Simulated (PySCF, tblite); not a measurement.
# C₂HNS: deprotonation

What do calculations give for the deprotonation of C₂HNS (`N#CC=S`)?

Computed with tblite 0.8.0 and PySCF 2.14.0 and routines of our own; the level stands in each step. Atoms count from 0.

## 1. The starting structure

5 atoms, charge 0, multiplicity 1; geometry from: start built from the parent or by distance geometry.

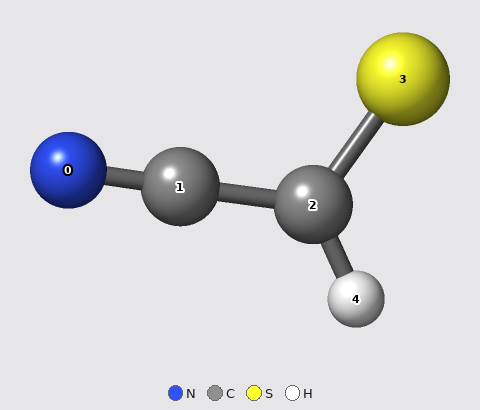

The starting geometry (nitrogen blue, carbon grey, sulfur yellow, hydrogen white).

## 2. Optimising the geometry with GFN2-xTB

Job settings and geometry (Å):

```
{"job": {"kind": "relax", "xc": "GFN2-xTB", "basis": "xTB"}, "charge": 0, "multiplicity": 1}
N      2.069700    -0.255800    -0.112400
C      0.886900    -0.040600    -0.075900
C     -0.507000     0.192500     0.039400
S     -1.507200    -1.090000    -0.017800
H     -0.925100     1.199600     0.132400
```

On the command line:

```console
OMP_NUM_THREADS=1 python redox_run.py task.json out
```

This one command runs all jobs of the session in turn.

The log of the run:

```text
step      E/eV     max force
  0    -295.51918    5.745
  1    -294.94142   17.843
  2    -295.67661    2.153
  3    -295.69983    0.851
  4    -295.71090    0.514
  5    -295.71396    0.394
  6    -295.71703    0.124
  7    -295.71777    0.117
  8    -295.71860    0.130
  9    -295.71907    0.099
 10    -295.71970    0.091
 11    -295.72018    0.085
 12    -295.72053    0.063
 13    -295.72080    0.067
 14    -295.72114    0.080
 15    -295.72147    0.081
 16    -295.72161    0.041
 17    -295.72164    0.011
 18    -295.72164    0.009
```

Along the way: (the energy doesn't fall at every step)

```csv
step,energy from step 0 (eV),largest force (eV/Å)
0,0.0000,5.7453
1,0.5778,17.8429
2,-0.1574,2.1532
3,-0.1807,0.8510
4,-0.1917,0.5144
5,-0.1948,0.3940
6,-0.1979,0.1241
7,-0.1986,0.1171
8,-0.1994,0.1298
9,-0.1999,0.0988
10,-0.2005,0.0912
11,-0.2010,0.0852
12,-0.2013,0.0633
13,-0.2016,0.0667
14,-0.2020,0.0803
15,-0.2023,0.0809
16,-0.2024,0.0406
17,-0.2025,0.0112
18,-0.2025,0.0090
```

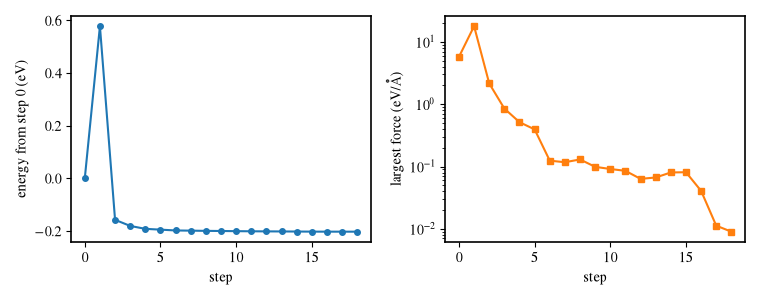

Energy and force, step by step.

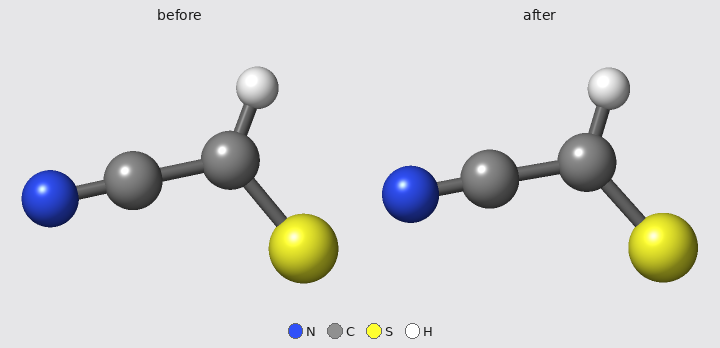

The geometry before (left) and after (right).

Distances of close pairs at the start and the end, largest changes first:

```csv
bond,before (Å),after (Å),change (Å)
N0–C1,1.203,1.148,-0.055
C1–C2,1.418,1.402,-0.016
C2–H4,1.094,1.087,-0.007
C2–S3,1.627,1.624,-0.004
```

The final coordinates are the input of the step that follows.

## 3. Infrared spectrum with GFN2-xTB

Job settings and geometry (Å):

```
{"job": {"kind": "ir", "xc": "GFN2-xTB", "basis": "xTB"}, "charge": 0, "multiplicity": 1}
N      2.020613    -0.204901    -0.121706
C      0.887901    -0.032089    -0.049574
C     -0.499458     0.152825     0.030769
S     -1.544750    -1.088797    -0.017488
H     -0.847061     1.178667     0.123628
```

The log of the run:

```text
mode    cm-1     km/mol
  1     169.7      7.79
  2     340.4      1.59
  3     526.7      2.39
  4     738.8      6.13
  5     928.3      1.41
  6    1106.8      0.71
  7    1248.0      0.74
  8    2334.7     47.77
  9    2969.4      2.16
ZPE 61.983  H(298)-E 75.500  G(298)-E -8.844 kJ/mol  S 282.89 J/(mol K)
```

Which atoms move in the most intense modes:

```csv
cm⁻¹,km/mol,atoms
170,7.8,"N0 40 %, S3 27 %, C2 18 %, C1 13 %"
340,1.6,"C1 58 %, H4 22 %, N0 19 %"
527,2.4,"C1 68 %, S3 14 %, N0 12 %"
739,6.1,"H4 51 %, C2 36 %, C1 12 %"
928,1.4,"C2 54 %, N0 17 %, S3 16 %"
1248,0.7,"C2 58 %, H4 34 %"
2335,47.8,"C1 60 %, N0 40 %"
2969,2.2,H4 93 %
```

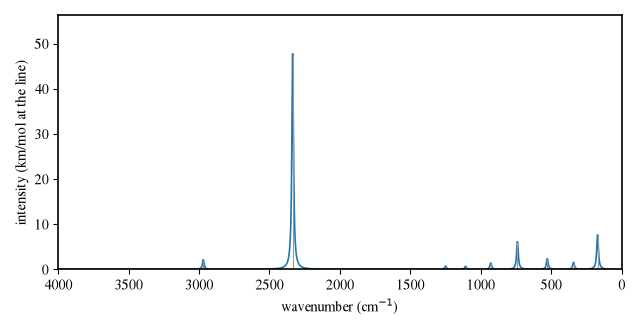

The infrared spectrum from these modes, unscaled. Lines are broadened to a width of 14 cm⁻¹ (Lorentzian).

## 4. Geometry optimisation at PBE0-D3(BJ)/def2-SVP

Job settings and geometry (Å):

```
{"job": {"xc": "PBE0", "basis": "def2-SVP", "d3": "d3bj", "grid": 1, "kind": "geom"}, "charge": 0, "multiplicity": 1}
N      2.020613    -0.204901    -0.121706
C      0.887901    -0.032089    -0.049574
C     -0.499458     0.152825     0.030769
S     -1.544750    -1.088797    -0.017488
H     -0.847061     1.178667     0.123628
```

The log of the run:

```text
step   0  E = -529.18082469  max force = 0.032836
step   1  E = -529.18196029  max force = 0.004050
step   2  E = -529.18198564  max force = 0.000715
step   3  E = -529.18198831  max force = 0.000368
optimisation converged
```

Run time: 14 s. Hardware: 1 thread of Intel Xeon at 2.50GHz, shared host.

Step by step:

```csv
step,energy from step 0 (eV),largest force component (eV/Å)
0,0.0000,1.6885
1,-0.0309,0.2083
2,-0.0316,0.0368
3,-0.0317,0.0189
```

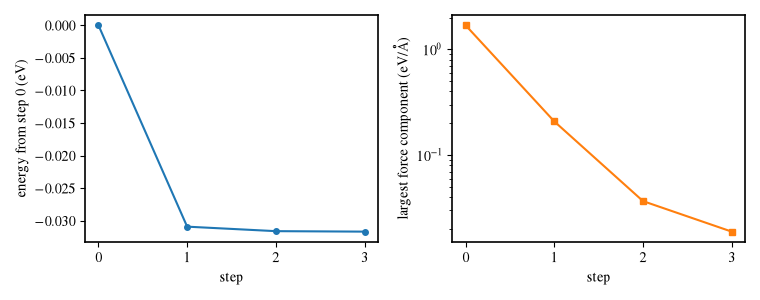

Energy and force, step by step.

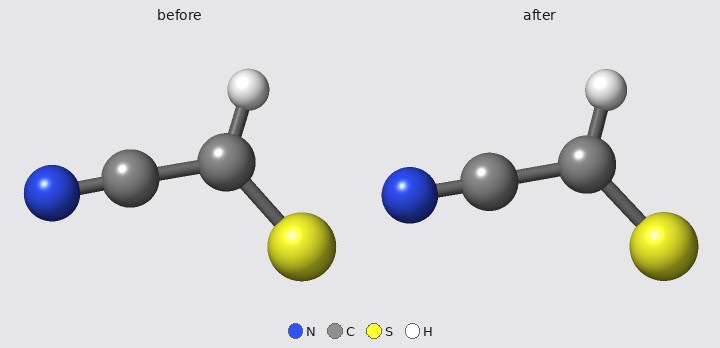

The geometry before (left) and after (right).

Close pairs (by a distance rule), those that changed most:

```csv
bond,before (Å),after (Å),change (Å)
C1–C2,1.402,1.429,+0.027
C2–H4,1.087,1.102,+0.015
N0–C1,1.148,1.161,+0.013
C2–S3,1.624,1.616,-0.008
```

The final coordinates are the input of the step that follows.

```csv
at the end point,value
point group (found at 0.08 Å tolerance),Cs
"rotational constants (GHz, main isotopes)","42.662, 3.198, 2.975"
dipole moment (D),2.48
```

## 5. Harmonic vibrations (C₂HNS): PBE0-D3(BJ)/def2-SVP

Job settings and geometry (Å):

```
{"job": {"xc": "PBE0", "basis": "def2-SVP", "d3": "d3bj", "grid": 2, "kind": "hessian"}, "charge": 0, "multiplicity": 1}
N      2.044834    -0.210887    -0.143824
C      0.896909    -0.057210    -0.066321
C     -0.514663     0.142718     0.031631
S     -1.587246    -1.066229     0.037334
H     -0.822268     1.197791     0.109009
```

The log of the run:

```text
coarse grid: 5480 points
cycle   1  E = -529.0807222557  dE =  4.953e-01  |g| = 4.233e-01  |ddm| = 2.808e+00
cycle   2  E = -528.8555084148  dE =  2.252e-01  |g| = 1.069e+00  |ddm| = 1.317e+00
cycle   3  E = -529.1292026180  dE = -2.737e-01  |g| = 4.485e-02  |ddm| = 8.827e-01
cycle   4  E = -529.1291980651  dE =  4.553e-06  |g| = 4.583e-02  |ddm| = 1.208e-01
cycle   5  E = -529.1297670965  dE = -5.690e-04  |g| = 9.573e-03  |ddm| = 5.902e-02
cycle   6  E = -529.1297944061  dE = -2.731e-05  |g| = 7.966e-04  |ddm| = 1.232e-02
cycle   7  E = -529.1297945534  dE = -1.473e-07  |g| = 2.918e-04  |ddm| = 1.995e-03
final grid: 50528 points
cycle   8  E = -529.1819718345  dE =  3.640e-06  |g| = 7.506e-03  |ddm| = 1.772e-02
cycle   9  E = -529.1819148764  dE =  5.696e-05  |g| = 1.535e-02  |ddm| = 2.757e-02
cycle  10  E = -529.1819890078  dE = -7.413e-05  |g| = 5.546e-04  |ddm| = 2.015e-02
cycle  11  E = -529.1819890942  dE = -8.638e-08  |g| = 1.293e-04  |ddm| = 1.053e-03
cycle  12  E = -529.1819890979  dE = -3.646e-09  |g| = 8.285e-05  |ddm| = 1.945e-04
cycle  13  E = -529.1819890992  dE = -1.337e-09  |g| = 3.104e-05  |ddm| = 7.076e-05
cycle  14  E = -529.1819890994  dE = -2.417e-10  |g| = 3.474e-06  |ddm| = 4.030e-05
cycle  15  E = -529.1819890994  dE = -1.592e-12  |g| = 6.189e-07  |ddm| = 4.964e-06
converged SCF energy = -529.1819890994

mode    cm-1
  1     203.7
  2     369.6
  3     546.7
  4     855.3
  5     933.6
  6    1144.3
  7    1356.6
  8    2370.1
  9    3129.7
ZPE 65.254  H(298)-E 78.394  G(298)-E -5.196 kJ/mol  S 280.37 J/(mol K)
```

Run time: 58 s. Hardware: 1 thread of Intel Xeon at 2.50GHz, shared host; peak memory 0.88 GiB.

Zero-point energy 65.25 kJ/mol (xTB gave 61.98).

## 6. Single point (C₂HNS): M06-2X/ma-def2-TZVP

Geometry: PBE0-D3(BJ)/def2-SVP.

Job settings and geometry (Å):

```
{"job": {"kind": "sp", "xc": "M06-2X", "basis": "ma-def2-TZVP", "grid": 3}, "charge": 0, "multiplicity": 1}
N      2.044834    -0.210887    -0.143824
C      0.896909    -0.057210    -0.066321
C     -0.514663     0.142718     0.031631
S     -1.587246    -1.066229     0.037334
H     -0.822268     1.197791     0.109009
```

The log of the run:

```text
coarse grid: 24272 points
cycle   1  E = -529.6151908092  dE =  6.057e-01  |g| = 5.140e-01  |ddm| = 2.038e+00
cycle   2  E = -529.4507727012  dE =  1.644e-01  |g| = 1.033e+00  |ddm| = 1.093e+00
cycle   3  E = -529.6917086796  dE = -2.409e-01  |g| = 6.302e-02  |ddm| = 6.208e-01
cycle   4  E = -529.6920912767  dE = -3.826e-04  |g| = 5.687e-02  |ddm| = 1.625e-01
cycle   5  E = -529.6928891476  dE = -7.979e-04  |g| = 8.462e-03  |ddm| = 4.937e-02
cycle   6  E = -529.6929102884  dE = -2.114e-05  |g| = 2.049e-03  |ddm| = 1.645e-02
cycle   7  E = -529.6929119214  dE = -1.633e-06  |g| = 6.031e-04  |ddm| = 9.349e-03
final grid: 70832 points
cycle   8  E = -529.6929205789  dE = -4.481e-06  |g| = 1.538e-03  |ddm| = 1.812e-02
cycle   9  E = -529.6929201382  dE =  4.407e-07  |g| = 2.028e-03  |ddm| = 4.112e-03
cycle  10  E = -529.6929209936  dE = -8.554e-07  |g| = 4.645e-04  |ddm| = 1.557e-03
cycle  11  E = -529.6929210395  dE = -4.591e-08  |g| = 1.436e-04  |ddm| = 4.420e-04
cycle  12  E = -529.6929210441  dE = -4.635e-09  |g| = 8.402e-05  |ddm| = 2.620e-04
converged SCF energy = -529.6929210441
```

Wall time 18 s (1 thread of Intel Xeon at 2.50GHz, shared host); peak memory 0.56 GiB.

## 7. Geometry optimisation with GFN2-xTB

This step treats C₂NS−, `[N-]=C=C=S`.

Job settings and geometry (Å):

```
{"job": {"kind": "relax", "xc": "GFN2-xTB", "basis": "xTB"}, "charge": -1, "multiplicity": 1}
N      2.061100    -0.217000    -0.149100
C      0.886200    -0.048600    -0.089300
C     -0.497200     0.135100     0.034800
S     -1.589700    -1.051600     0.016700
```

The log of the run:

```text
step      E/eV     max force
  0    -287.07102    2.868
  1    -287.16033    2.678
  2    -287.17262    2.467
  3    -287.21762    0.846
  4    -287.23847    0.475
  5    -287.25228    0.326
  6    -287.25690    0.304
  7    -287.26319    0.356
  8    -287.27410    0.650
  9    -287.28540    0.632
 10    -287.29440    0.285
 11    -287.29548    0.040
 12    -287.29551    0.041
 13    -287.29552    0.006
```

The steps of the relaxation:

```csv
step,energy from step 0 (eV),largest force (eV/Å)
0,0.0000,2.8684
1,-0.0893,2.6777
2,-0.1016,2.4668
3,-0.1466,0.8464
4,-0.1675,0.4748
5,-0.1813,0.3262
6,-0.1859,0.3044
7,-0.1922,0.3558
8,-0.2031,0.6498
9,-0.2144,0.6324
10,-0.2234,0.2846
11,-0.2245,0.0397
12,-0.2245,0.0411
13,-0.2245,0.0061
```

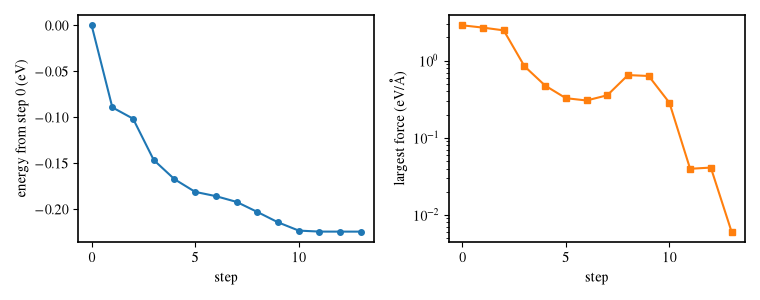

Energy and force, step by step.

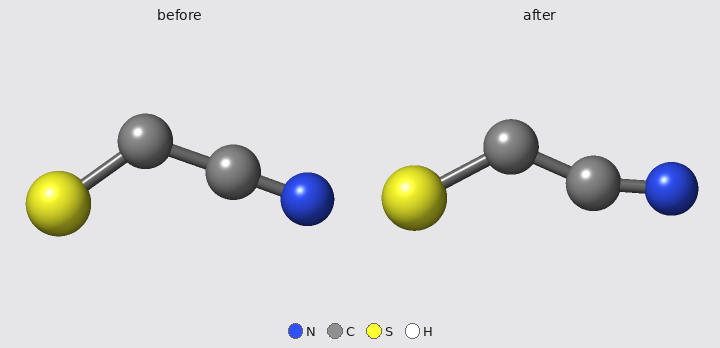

Before and after, at one scale.

Distances of close pairs at the start and the end, largest changes first:

```csv
bond,before (Å),after (Å),change (Å)
C1–C2,1.401,1.356,-0.045
C2–S3,1.613,1.649,+0.036
N0–C1,1.188,1.177,-0.011
```

The end geometry stands in the next job.

## 8. Vibrational analysis with GFN2-xTB

Job settings and geometry (Å):

```
{"job": {"kind": "ir", "xc": "GFN2-xTB", "basis": "xTB"}, "charge": -1, "multiplicity": 1}
N      2.067083    -0.053001    -0.149075
C      0.902613    -0.213781    -0.084430
C     -0.419825     0.068128     0.023380
S     -1.689568    -0.983408     0.023237
```

The log of the run:

```text
mode    cm-1     km/mol
  1     198.5     13.71
  2     246.1     36.02
  3     485.9      9.47
  4     817.2     31.89
  5    1264.5      7.59
  6    2113.2    355.16
ZPE 30.657  H(298)-E 44.187  G(298)-E -39.274 kJ/mol  S 279.93 J/(mol K)
```

Which atoms move in the most intense modes:

```csv
cm⁻¹,km/mol,atoms
198,13.7,"C2 37 %, N0 29 %, S3 20 %, C1 14 %"
246,36.0,"C1 72 %, N0 25 %"
486,9.5,"C1 58 %, N0 22 %, S3 17 %"
817,31.9,"C2 45 %, S3 24 %, C1 19 %, N0 12 %"
1264,7.6,"C2 77 %, N0 12 %"
2113,355.2,"C1 61 %, N0 38 %"
```

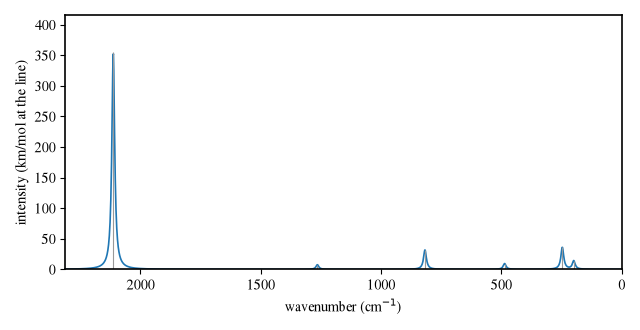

The infrared spectrum from these modes, unscaled. Lines are broadened to a width of 14 cm⁻¹ (Lorentzian).

(Continued in part 2 of 3.)
